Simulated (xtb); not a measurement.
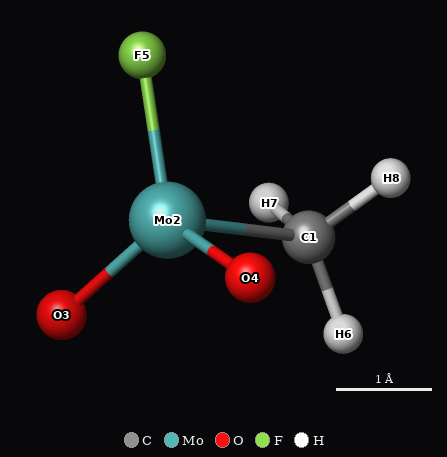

Fig. 1: The input geometry (ball-and-stick view, seen at a tilt; atoms are numbered from 1 in the order of the input). Sticks mark near contacts. Bond lengths as drawn: C–H 1.09 to 1.10 Å, C–Mo 2.14 Å, F–Mo 1.76 Å and Mo–O 1.63 Å.

**Frequency calculation, with input and output: CH3FMoO2**

- system: CH3FMoO2, SMILES [CH3][Mo](=[O])(=[O])[F]
- method: GFN2-xTB (xtb 6.7.1 later snapshot)

The geometry was optimised with GFN2-xTB.

**The program's output**
```
* xtb version 6.7.1
   ID    Z sym.   atoms
    1    6 C      1
    2   42 Mo     2
    3    8 O      3, 4
    4    9 F      5
    5    1 H      6-8

           -------------------------------------------------
          |                Calculation Setup                |
           -------------------------------------------------

          program call               : xtb mol.xyz --raman --hess --ptb
          coordinate file            : mol.xyz
          omp threads                :                     1

           -------------------------------------------------
          |                 G F N 2 - x T B                 |
           -------------------------------------------------

      * Hamiltonian:
        H0-scaling (s, p, d)           1.850000    2.230000    2.230000
        zeta-weighting                 0.500000
      * Dispersion:
        s8                             2.700000
        a1                             0.520000
        a2                             5.000000
        s9                             5.000000
      * Repulsion:
        kExp                           1.500000    1.000000
        rExp                           1.000000
      * Coulomb:
        alpha                          2.000000
        third order                    shell-resolved
        anisotropic                    true
        a3                             3.000000
        a5                             4.000000
        cn-shift                       1.200000
        cn-exp                         4.000000
        max-rad                        5.000000

          ...................................................
          :                      SETUP                      :
          :.................................................:
          :  # basis functions                  29          :
          :  # atomic orbitals                  28          :
          :  # shells                           14          :
          :  # electrons                        32          :
          :  max. iterations                   250          :
          :  Hamiltonian                  GFN2-xTB          :
          :  restarted?                      false          :
          :  GBSA solvation                  false          :
          :  PC potential                    false          :
          :  electronic temp.          300.0000000     K    :
          :  accuracy                    1.0000000          :
          :  -> integral cutoff          0.2500000E+02      :
          :  -> integral neglect         0.1000000E-07      :
          :  -> SCF convergence          0.1000000E-05 Eh   :
          :  -> wf. convergence          0.1000000E-03 e    :
          :  Broyden damping             0.4000000          :
          :  net charge                          0          :
          :  unpaired electrons                  0          :
          ...................................................

 iter      E             dE          RMSdq      gap      omega  full diag
   1    -18.3134256 -0.183134E+02  0.172E+01    2.63       0.0  T
   2    -18.0723856  0.241040E+00  0.297E+01    5.68       1.0  T
   3    -18.7266102 -0.654225E+00  0.652E+00    4.09       1.0  T
   4    -18.7895213 -0.629111E-01  0.297E+00    3.12       1.0  T
   5    -18.7965812 -0.705988E-02  0.158E+00    3.25       1.0  T
   6    -18.7979500 -0.136877E-02  0.812E-01    3.33       1.0  T
   7    -18.7981637 -0.213747E-03  0.224E-01    3.29       1.0  T
   8    -18.7981974 -0.336565E-04  0.119E-01    3.30       1.0  T
   9    -18.7982191 -0.217719E-04  0.177E-02    3.31       2.0  T
  10    -18.7982195 -0.337271E-06  0.743E-03    3.31       4.8  T
  11    -18.7982195 -0.235320E-07  0.394E-03    3.31       9.0  T
  12    -18.7982195 -0.544400E-08  0.226E-03    3.31      15.6  T
  13    -18.7982195 -0.472530E-08  0.317E-04    3.31     111.5  T
  14    -18.7982195 -0.197488E-09  0.843E-05    3.31     419.3  T

   *** convergence criteria satisfied after 14 iterations ***

         #    Occupation            Energy/Eh            Energy/eV
      -------------------------------------------------------------
         1        2.0000           -0.8707789             -23.6951
       ...           ...                  ...                  ...
        10        2.0000           -0.4997237             -13.5982
        11        2.0000           -0.4862243             -13.2308
        12        2.0000           -0.4860358             -13.2257
        13        2.0000           -0.4797952             -13.0559
        14        2.0000           -0.4703822             -12.7998
        15        2.0000           -0.4570660             -12.4374
        16        2.0000           -0.4487354             -12.2107 (HOMO)
        17                         -0.3271346              -8.9018 (LUMO)
        18                         -0.2648269              -7.2063
        19                         -0.2407555              -6.5513
        20                         -0.1808012              -4.9199
        21                         -0.1374019              -3.7389
       ...                                ...                  ...
        28                          0.5747352              15.6393
      -------------------------------------------------------------
                  HL-Gap            0.1216008 Eh            3.3089 eV
             Fermi-level           -0.3879350 Eh          -10.5562 eV

 SCC (total)                   0 d,  0 h,  0 min,  0.005 sec
 SCC setup                      ...        0 min,  0.000 sec (  1.381%)
 Dispersion                     ...        0 min,  0.000 sec (  0.597%)
 classical contributions        ...        0 min,  0.000 sec (  0.126%)
 integral evaluation            ...        0 min,  0.001 sec ( 12.988%)
 iterations                     ...        0 min,  0.003 sec ( 61.854%)
 molecular gradient             ...        0 min,  0.001 sec ( 21.615%)
 printout                       ...        0 min,  0.000 sec (  1.182%)

         :::::::::::::::::::::::::::::::::::::::::::::::::::::
         ::                     SUMMARY                     ::
         :::::::::::::::::::::::::::::::::::::::::::::::::::::
         :: total energy             -18.683298526360 Eh    ::
         :: gradient norm              0.000158327084 Eh/a0 ::
         :: HOMO-LUMO gap              3.308926927135 eV    ::
         ::.................................................::
         :: SCC energy               -18.798217296567 Eh    ::
         :: -> isotropic ES            0.122331428331 Eh    ::
         :: -> anisotropic ES          0.001121609528 Eh    ::
         :: -> anisotropic XC          0.006300337719 Eh    ::
         :: -> dispersion             -0.004674128392 Eh    ::
         :: repulsion energy           0.114918770207 Eh    ::
         :: add. restraining           0.000000000000 Eh    ::
         :: total charge              -0.000000000000 e     ::
         :::::::::::::::::::::::::::::::::::::::::::::::::::::

           -------------------------------------------------
          |                Numerical Hessian                |
           -------------------------------------------------
step length          :   0.00500
SCC accuracy         :   0.30000
Hessian scale factor :   1.00000
frozen atoms in %    :   0.00000    0
RMS gradient         :   0.00016
estimated CPU  time      0.00 min
Hessian matrix computed using GFN2-xTB.

           -------------------------------------------------
          |                      P T B                      |
           -------------------------------------------------

                              @@@ @

Calculating vibrational intensities using PTB ...
estimated CPU  time      0.02 min
... done.

writing file <hessian>, containing the non-mass-weighted Hessian matrix in atomic units (Eₕ/Bohr²).

 projected vibrational frequencies (cm⁻¹)
eigval :       -0.00    -0.00    -0.00     0.00     0.00     0.00
eigval :       74.57   166.07   194.49   206.68   220.55   260.90
eigval :      485.14   510.78   660.11   675.47   924.55   992.25
eigval :     1248.28  1405.72  1433.32  2901.41  2903.46  2969.88
           -------------------------------------------------
          |                Property Printout                |
           -------------------------------------------------

    * Orbital Energies and Occupations

         #    Occupation            Energy/Eh            Energy/eV
      -------------------------------------------------------------
         1        2.0000           -0.8707789             -23.6951
       ...           ...                  ...                  ...
         4        2.0000           -0.6459831             -17.5781
         5        2.0000           -0.5617016             -15.2847
         6        2.0000           -0.5605141             -15.2524
         7        2.0000           -0.5564998             -15.1431
         8        2.0000           -0.5250658             -14.2878
         9        2.0000           -0.5247041             -14.2779
        10        2.0000           -0.4997235             -13.5982
        11        2.0000           -0.4862241             -13.2308
        12        2.0000           -0.4860357             -13.2257
        13        2.0000           -0.4797951             -13.0559
        14        2.0000           -0.4703821             -12.7997
        15        2.0000           -0.4570658             -12.4374
        16        2.0000           -0.4487353             -12.2107 (HOMO)
        17                         -0.3271343              -8.9018 (LUMO)
        18                         -0.2648266              -7.2063
        19                         -0.2407552              -6.5513
        20                         -0.1808009              -4.9198
        21                         -0.1374016              -3.7389
        22                          0.0172026               0.4681
        23                          0.1094823               2.9792
        24                          0.1457226               3.9653
        25                          0.1509147               4.1066
        26                          0.2902647               7.8985
        27                          0.2938226               7.9953
        28                          0.5747355              15.6393
      -------------------------------------------------------------
                  HL-Gap            0.1216011 Eh            3.3089 eV
             Fermi-level           -0.3879348 Eh          -10.5562 eV

     #   Z          covCN         q      C6AA      α(0)
     1   6          3.677    -0.202    24.744     7.126
     2  42          3.253     1.084   337.647    44.210
     3   8          0.804    -0.476    23.294     6.470
     4   8          0.804    -0.476    23.294     6.470
     5   9          0.736    -0.284    12.150     4.117
     6   1          0.924     0.127     1.556     1.951
     7   1          0.924     0.114     1.662     2.016
     8   1          0.924     0.114     1.662     2.016

 Mol. C6AA /au·bohr⁶  :       1545.763075
 Mol. C8AA /au·bohr⁸  :      83343.040422
 Mol. α(0) /au        :         74.375412

Wiberg/Mayer (AO) data.
largest (>0.10) Wiberg bond orders for each atom

 ---------------------------------------------------------------------------
     #   Z sym  total        # sym  WBO       # sym  WBO       # sym  WBO
 ---------------------------------------------------------------------------
     1   6      3.981 --     2      1.144     6      0.914     7      0.902
                             8      0.902
     2  42      6.754 --     3      2.144     4      2.144     1      1.144
                             5      1.112
     3   8      2.361 --     2      2.144     4      0.110
     4   8      2.361 --     2      2.144     3      0.110
     5   9      1.257 --     2      1.112
     6   1      0.984 --     1      0.914
     7   1      0.987 --     1      0.902
     8   1      0.987 --     1      0.902
 ---------------------------------------------------------------------------

Topologies differ in total number of bonds
Writing topology from bond orders to xtbtopo.mol

molecular dipole:
                 x           y           z       tot (Debye)
 q only:       -1.277       0.523       0.671
   full:       -0.903       1.345       0.777       4.568
molecular quadrupole (traceless):
                xx          xy          yy          xz          yz          zz
 q only:        3.308       2.222      -1.162      -1.698      -0.409      -2.146
  q+dip:        4.870       4.545      -1.918      -1.816      -1.400      -2.952
   full:        4.936       4.743      -1.686      -1.931      -1.289      -3.250

           -------------------------------------------------
          |               Frequency Printout                |
           -------------------------------------------------
 projected vibrational frequencies (cm⁻¹)
eigval :       -0.00    -0.00    -0.00     0.00     0.00     0.00
eigval :       74.57   166.07   194.49   206.68   220.55   260.90
eigval :      485.14   510.78   660.11   675.47   924.55   992.25
eigval :     1248.28  1405.72  1433.32  2901.41  2903.46  2969.88
 reduced masses (amu)
    1:      4.83    2:     20.60    3:     21.30    4:     16.43    5:     19.37    6:      5.31
    7:      1.03    8:      4.46    9:      4.95   10:     10.57   11:      9.83   12:     17.44
   13:      4.21   14:     14.94   15:      1.32   16:      1.24   17:     17.06   18:     18.42
   19:      1.19   20:      1.07   21:      1.07   22:      1.05   23:      1.09   24:      1.07
 IR intensities (km·mol⁻¹)
    1:      0.10    2:      0.23    3:      0.13    4:      0.51    5:      0.50    6:      0.67
    7:      0.11    8:      9.20    9:      1.98   10:     11.80   11:     55.66   12:     13.36
   13:     69.73   14:    105.55   15:     27.40   16:      5.10   17:     91.36   18:    201.19
   19:      0.21   20:      9.96   21:     11.71   22:     14.46   23:     32.31   24:      7.47
 Raman intensities (Ä⁴*amu⁻¹)
    1:      0.05    2:      0.04    3:      0.05    4:      0.15    5:      0.10    6:      0.10
    7:      0.03    8:      3.20    9:      7.47   10:      1.05   11:      1.37   12:      5.97
   13:      8.01   14:      6.07   15:      4.10   16:      1.56   17:     21.22   18:      4.17
   19:      4.36   20:      9.48   21:      8.05   22:    117.42   23:     65.00   24:     87.34
 output can be read by thermo (or use thermo option).
Molecule has the following symmetry elements: (sigma)
It seems to be the Cs point group
 writing <g98.out> molden fake output.
 recommended (thermochemical) frequency scaling factor: 1.0
           -------------------------------------------------
          |             Thermodynamic Functions             |
           -------------------------------------------------

cs  symmetry found (for desy threshold:  0.10E+00) used in thermo

          ...................................................
          :                      SETUP                      :
          :.................................................:
          :  # frequencies                          18      :
          :  # imaginary freq.                       0      :
          :  linear?                             false      :
          :  only rotor calc.                    false      :
          :  symmetry                               cs      :
          :  rotational number                       1      :
          :  scaling factor                  1.0000000      :
          :  rotor cutoff                   50.0000000 cm⁻¹ :
          :  imag. cutoff                  -20.0000000 cm⁻¹ :
          :.................................................:

    mode    ω/cm⁻¹     T·S(HO)/kcal·mol⁻¹    T·S(FR)/kcal·mol⁻¹   T·S(vib)
   ------------------------------------------------------------------------
       1     74.57    -1.20120 ( 83.19%)    -0.93766 ( 16.81%)    -1.15690
       2    166.07    -0.73926 ( 99.19%)    -0.70074 (  0.81%)    -0.73895
       3    194.49    -0.65134 ( 99.57%)    -0.65397 (  0.43%)    -0.65135
       4    206.68    -0.61800 ( 99.66%)    -0.63597 (  0.34%)    -0.61806
       5    220.55    -0.58275 ( 99.74%)    -0.61674 (  0.26%)    -0.58284
       6    260.90    -0.49367 ( 99.87%)    -0.56700 (  0.13%)    -0.49376
   ------------------------------------------------------------------------

   temp. (K)  partition function   enthalpy   heat capacity  entropy
                                   cal/mol     cal/K/mol   cal/K/mol   J/K/mol
 298.15  VIB   44.8                 2723.154     16.423     16.539
         ROT  0.134E+06              888.727      2.981     26.436
         INT  0.598E+07             3611.882     19.403     42.975
         TR   0.631E+26             1481.212      4.968     41.156
         TOT                        5093.0942    24.3715    84.1310   352.0042

       T/K    H(0)-H(T)+PV         H(T)/Eh          T*S/Eh         G(T)/Eh
   ------------------------------------------------------------------------
    298.15    0.811636E-02    0.496556E-01    0.399734E-01    0.968228E-02
   ------------------------------------------------------------------------

         :::::::::::::::::::::::::::::::::::::::::::::::::::::
         ::                  THERMODYNAMIC                  ::
         :::::::::::::::::::::::::::::::::::::::::::::::::::::
         :: total free energy         -18.673616243398 Eh   ::
         ::.................................................::
         :: total energy              -18.683298526370 Eh   ::
         :: zero point energy           0.041539279323 Eh   ::
         :: G(RRHO) w/o ZPVE           -0.031856996351 Eh   ::
         :: G(RRHO) contrib.            0.009682282972 Eh   ::
         :::::::::::::::::::::::::::::::::::::::::::::::::::::

           -------------------------------------------------
          | TOTAL ENERGY              -18.683298526370 Eh   |
          | TOTAL ENTHALPY            -18.633642884790 Eh   |
          | TOTAL FREE ENERGY         -18.673616243398 Eh   |
          | GRADIENT NORM               0.000158442990 Eh/α |
          | HOMO-LUMO GAP               3.308933102682 eV   |
           -------------------------------------------------

------------------------------------------------------------------------
------------------------------------------------------------------------
 total:
 *  cpu-time:     0 d,  0 h,  0 min,  1.597 sec
 * ratio c/w:     1.000 speedup
 SCF:
 *  cpu-time:     0 d,  0 h,  0 min,  0.005 sec
 * ratio c/w:     1.000 speedup
 analytical hessian:
 *  cpu-time:     0 d,  0 h,  0 min,  1.584 sec
 * ratio c/w:     1.000 speedup
```

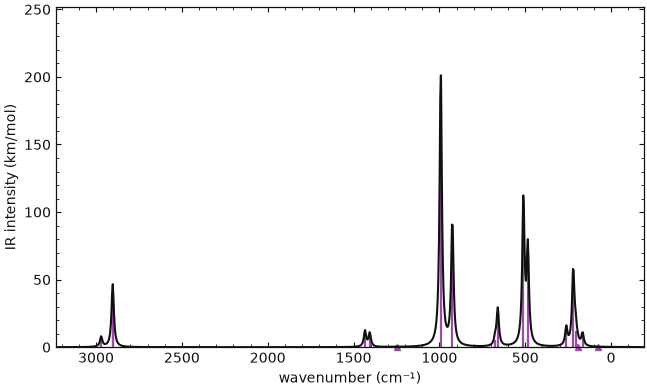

Fig. 2: Harmonic infrared spectrum, unscaled: sticks (degenerate modes added up, dark ones marked on the axis) with a Lorentzian envelope of 16 cm⁻¹ full width, scaled to the tallest stick. 18 modes from 75 to 2970 cm⁻¹, none imaginary. The strongest line is at 992 cm⁻¹ (201 km/mol).

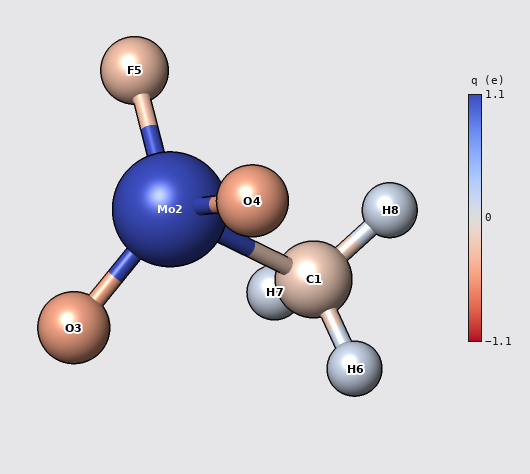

Fig. 3: Mulliken charges, as the colour of each atom (ball-and-stick view, seen at a tilt; atoms are numbered from 1 in the order of the input). By element: C −0.20, Mo +1.08, O −0.48, F −0.28 and H +0.11 to +0.13 e.

This output came from the following input.

**The input (mol.xyz)**
```
8

C     -0.93069    -0.03167     0.36077
Mo     1.05524    -0.01614    -0.42557
O      1.67634    -1.19823     0.51184
O      0.69181    -0.42944    -1.96136
F      1.47170     1.65408    -0.07207
H     -1.45367    -0.98756     0.26893
H     -0.89160     0.22541     1.42909
H     -1.52682     0.72636    -0.16743
```

**File .CHRG**
```
0
```

**File .UHF**
```
0
```

Command:
```bash
xtb mol.xyz --raman --hess --ptb > run.log
```

**Key numbers**

```tsv
quantity	value
outcome	converged
electrons treated	32
total energy	−18.683299 hartree
dispersion energy	−0.004674 hartree
basis functions	29
HOMO	−12.21 eV
LUMO	−8.90 eV
zero-point energy	0.041539 hartree
dipole moment	4.57 D
wavenumbers, lowest and highest	75 and 2970 cm⁻¹
hardware	1 thread of Arm Neoverse V1, 24 GiB of memory available, shared host
wall time	1.7 s
peak memory	0.075 GiB
```
